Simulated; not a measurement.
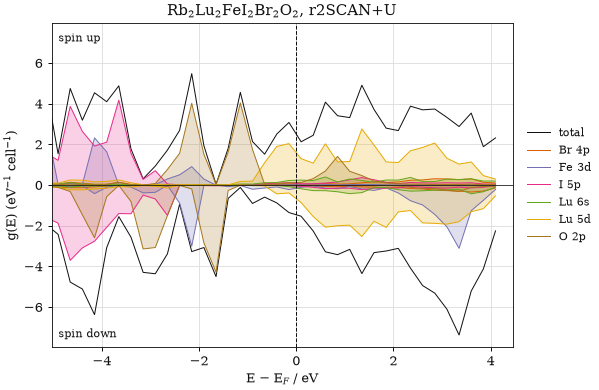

Density of states. Energies are counted from the Fermi level. The partial curves are projected on Löwdin-orthogonalised atomic shells. Spin-down states are drawn negative.

Calculation on Rb$_{2}$Lu$_{2}$FeI$_{2}$Br$_{2}$O$_{2}$ (interface cell), 11 atoms in the cell.

Level of theory: DFT with r2SCAN, PAW plane waves, Ueff = 3.3 eV on Fe d, spin-polarised, 4×4×1 k mesh, 500 eV cutoff, Fermi-Dirac smearing of 0.1 eV.

What is the density of states at the Fermi level?

Answer. It is a metal. The density of states at the Fermi level is about 4 per eV and cell (mean within 0.25 eV), or 0.37 per atom.

How spin-polarised are the states at the Fermi level?

Answer. At the Fermi level spin up gives about 2.6 and spin down about 1.4 states per eV, a polarisation (up − down)/(up + down) of about 0.3.

Is the cell magnetic? Give the net moment.

Answer. The two spin channels differ: the cell has a net moment of 3.8 μB, with spin up in the majority.

What carries the states at the Fermi level?

Answer. By projected weight, the states within 0.3 eV of the Fermi level are Lu 5d (65 %).

Spin-orbit coupling is left out, which matters for Lu.

Time and hardware: the run behind this (11 atoms in its input) took 3.3 min (wall time) on 2 threads (processor not recorded). The program was a development build.
